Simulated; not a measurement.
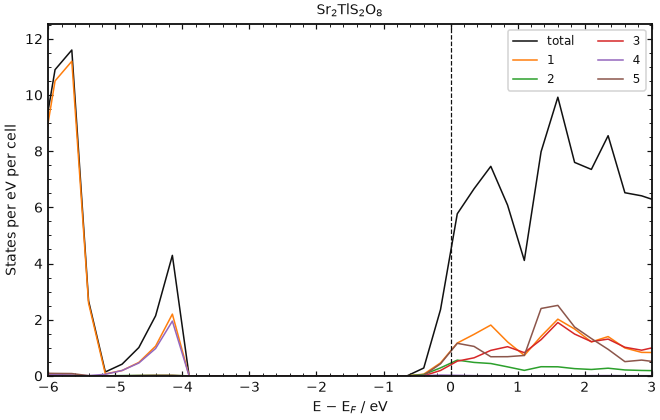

Density of states. Energies are counted from the Fermi level. The partial curves are projected on Löwdin-orthogonalised atomic shells; they sum to less than the total at higher energies, where shells without a projector contribute.

System: Sr₂TlS₂O₈, space group R-3m (No. 166), 13 atoms in the cell, a structure borrowed from another compound.

Level of theory: DFT with LDA, PAW plane waves, no spin polarisation, 8×8×5 k mesh, Fermi-Dirac smearing of 0.1 eV.

### The numbered curves are projections. Which is which? The candidates: O 2p, O 2s, S 3p, Tl 6p, Tl 6s.

1 is O 2p; 2 is O 2s; 3 is S 3p; 4 is Tl 6s; 5 is Tl 6p.

### What is the density of states at the Fermi level?

It is a metal. The density of states at the Fermi level isn't well fixed here: it changes fast, and within 0.3 eV it runs from 1.1 to 6.5 per eV and cell.

The structure was built from a prototype or by substitution, so it need not be a known phase. The electron count is odd and the run has no spin polarisation, so a magnetic state may lie lower. The atoms aren't at rest in this cell (largest force 8.3 eV/Å), so the relaxed material can differ. Spin-orbit coupling is left out, which matters for Tl.

Cost: the run behind this (13 atoms in its input) took 1.8 min of wall time on one thread (processor not recorded). The program was a development build.
